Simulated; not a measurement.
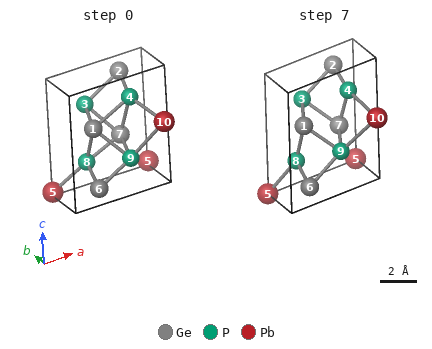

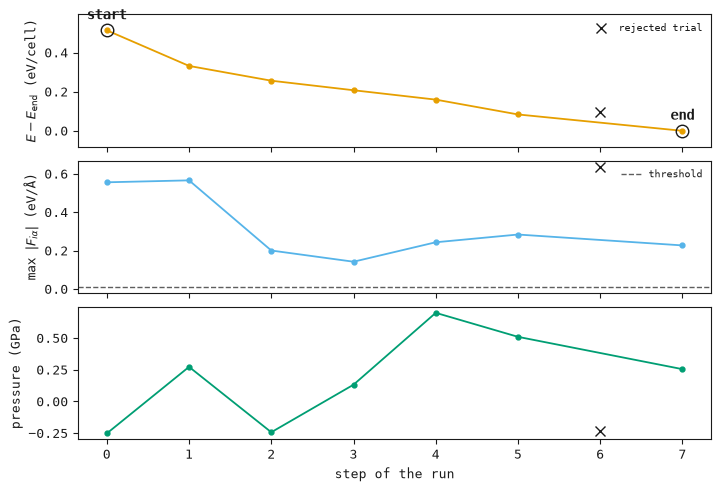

First and last geometry of a relaxation of crystalline Ge₂P₂Pb (built on the K2Te2Pd-71 type type), with the history of the run. A ball-and-stick model of the cell of the calculation, reduced to other axes, seen slightly off an axis. Lengths and directions refer to the drawn axes.

Case: shaken.

Computed with DFT, PBEsol, plane waves, PAW. Settings: plane-wave cutoff 420 eV; k-point mesh 6 × 6 × 6; occupations fermi dirac; smearing width 0.05 eV; no spin polarisation; cell and atoms relaxed; force threshold 0.01 eV/Å; at most 120 steps.

What do the curves and the structures tell?

Answer. The run was cut off at its time limit before the relaxation converged, so the last structure is only a point on the way. Over 6 accepted moves (7 points after the start) the energy falls by 0.514 eV per cell of the calculation. Largest force component: 0.56 eV/Å at the start, 0.23 eV/Å at the end. Pressure: −0.25 GPa at the start and 0.26 GPa at the end. The line search rejected the trial step at point 6 of the run, counted from 0. Ge7 moves most relative to the cell: 0.45 Å along [3 −2 1]. Largest moves by element: Ge 0.45 Å, P 0.44 Å, Pb 0.21 Å. The drawn cell changes as follows: a 5.959 → 5.639 Å (−5.4 %), b 5.965 → 6.191 Å (+3.8 %), c 6.677 → 6.879 Å (+3.0 %), α 74.9° → 73.9°, β 74.3° → 69.3°, γ 82.5° → 80.5°; the volume changes by −2.3 %. Some distances before and after: Ge7–P8 3.640 → 2.684 Å, Ge1–P4 3.529 → 2.578 Å, Ge7–P8 (another image) 2.586 → 3.288 Å, Ge1–P4 (another image) 2.819 → 3.375 Å. New near contacts form: Ge1–P4 (3.53 → 2.58 Å), Ge7–P8 (3.64 → 2.68 Å). Among the angles between lasting bonds that change: Ge2–P4–Pb10 149.4° → 167.7°, Ge6–P9–Ge7 112.2° → 126.4°, Pb5–P9–Ge6 100.0° → 88.3°. The space group stays P1 (No. 1). Cost: 25 min on 2 threads of Intel(R) Xeon(R) Processor @ 2.50GHz (Skylake/Cascade Lake) (shared host), peak memory 1.3 GiB.

Limits of the set-up: without a dispersion correction the spacing of layers or molecules that only dispersion holds together is unreliable.
